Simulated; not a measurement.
# O on the Al(111) surface

O atoms on one face of an Al(111) slab of four planes, one for every nine atoms of the outermost plane. The atoms were relaxed with PBE. Deeper planes are drawn paler.

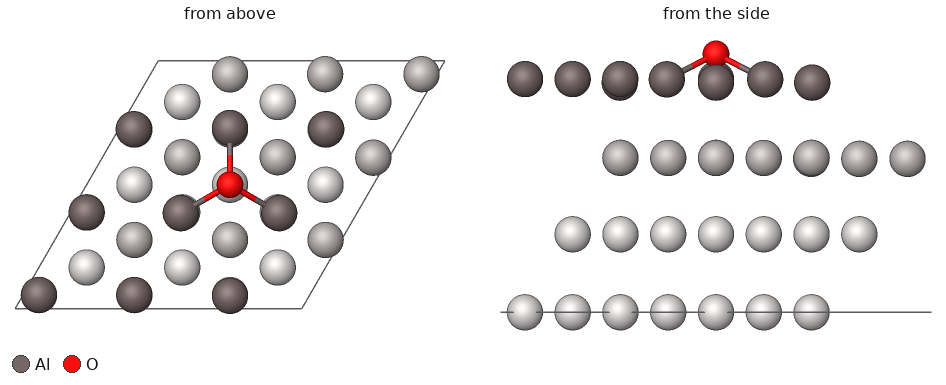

Each O sits in a hollow between three atoms, 0.79 Å above the outermost plane of Al, with O–Al distances of 1.87 Å. No atom of the second plane lies below it, which makes it the fcc hollow. Whether another site would be lower in energy isn't told by this run.

Measured cost: 2.1 min on 2 threads of Arm Neoverse V2, shared host (relaxation of atoms, PBE, Al36O, 37 atoms, k-mesh 4×4×1, cutoff 420 eV).
